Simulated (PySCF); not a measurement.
**Atomic calculation, with input and output: Sn⁺**

- system: Sn⁺, configuration 1s2 2s2 2p6 3s2 3p6 3d10 4s2 4p6 4d10 5s1 5p2, multiplicity 2.
- method: unrestricted PBE0, aug-cc-pVQZ-PP with ECP28, scalar-relativistic core potential (PySCF)

**Input**
```python
from pyscf import gto, scf, dft, mp, cc
mol = gto.M(atom="Sn 0 0 0", charge=1, spin=1, symmetry="D2h",
            basis="aug-cc-pVQZ-PP",
            ecp="aug-cc-pVQZ-PP")
mf = dft.UKS(mol, xc="PBE0")
mf.irrep_nelec = {'Ag': (3, 4), 'B1g': (1, 1), 'B2g': (1, 1), 'B3g': (1, 1), 'B1u': (2, 1), 'B2u': (2, 1), 'B3u': (1, 1)}
mf.kernel()
```

The script is an equivalent of what the driver set up; the driver started from orbitals of its own, so the log can be shorter than this script's would be, and it computed the properties (radii, ⟨L²⟩, response) afterwards. It held the occupations shell by shell, which the script's counts by irreducible representation don't always enforce.

**The program's output (extracts)**
```
damping factor = 0
level_shift factor = 0
DIIS = <class 'pyscf.scf.diis.CDIIS'>
diis_start_cycle = 1
diis_space = 10
diis_damp = 0
SCF conv_tol = 1e-09
SCF conv_tol_grad = None
number electrons alpha = 11  beta = 10
XC functionals = PBE0
    C. Adamo and V. Barone.,  J. Chem. Phys. 110, 6158 (1999)
    M. Ernzerhof and G. E. Scuseria.,  J. Chem. Phys. 110, 5029 (1999)
cycle= 1 E= -213.703092033917  delta_E= -0.00668  |g|= 0.0259  |ddm|= 0.642
cycle= 2 E= -213.703202694705  delta_E= -0.000111  |g|= 0.0159  |ddm|= 0.126
cycle= 3 E= -213.70325978352  delta_E= -5.71e-05  |g|= 0.00181  |ddm|= 0.0393
cycle= 4 E= -213.703260944524  delta_E= -1.16e-06  |g|= 0.000147  |ddm|= 0.00675
cycle= 5 E= -213.703260956476  delta_E= -1.2e-08  |g|= 9.01e-06  |ddm|= 0.000576
cycle= 6 E= -213.703260956512  delta_E= -3.64e-11  |g|= 3.92e-07  |ddm|= 2.17e-05
converged SCF energy = -213.703260956512  <S^2> = 1.7501819  2S+1 = 2.8285557
```

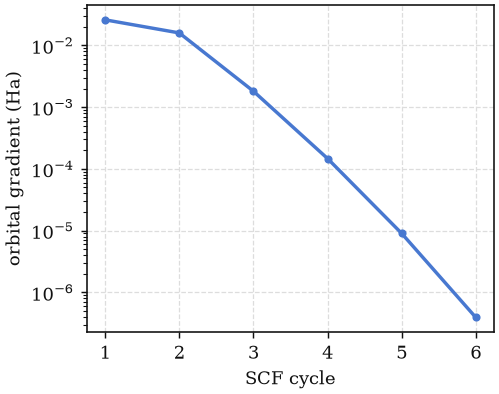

Figure 1. Convergence: orbital gradient against the SCF cycle. The residual falls at every step. It goes from 0.026 to 3.9×10⁻⁷ in 6 steps.

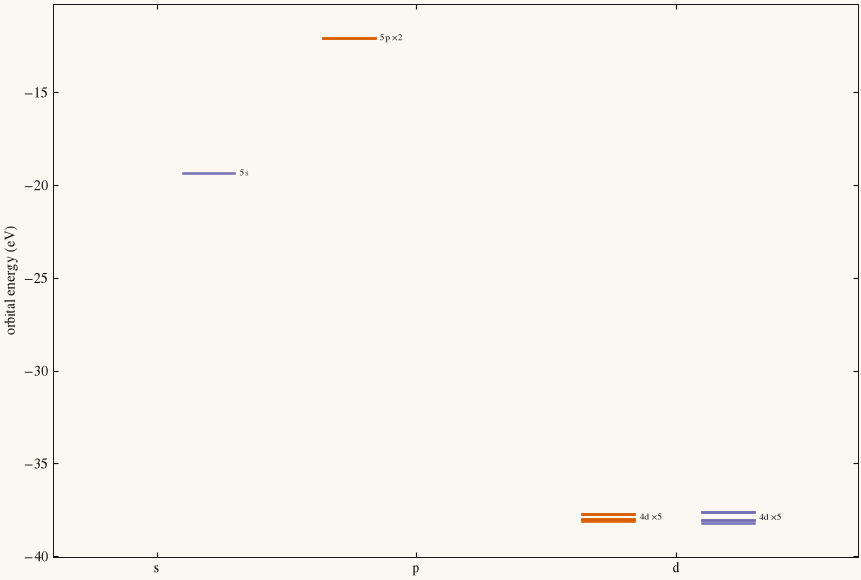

Figure 2. Orbital energies of the mean field, from the top down to −38.2 eV, by angular momentum, α spin at the left of each column and β at the right; ×n counts the orbitals under one label. Empty levels that the record names by l alone aren't drawn. The highest filled orbital is 5p α at −12.1 eV, the lowest empty one s α at −18.1 eV.

**Key numbers**

- outcome: converged
- total energy (valence electrons, under a core potential): −213.703261 hartree
- ⟨S²⟩: 1.750
- ⟨L²⟩: 2.01
- SCF iterations: 6
- hardware: 1 CPU thread, shared host
- CPU time: 0.83 s (integrals apart)

**Notes**

The driver held the occupations shell by shell, and empty s levels lie below the filled 5p. This is not the ground configuration of the species. ⟨S²⟩ is 1.75 where a pure state of this multiplicity has 0.75, so the determinant is spin-contaminated.
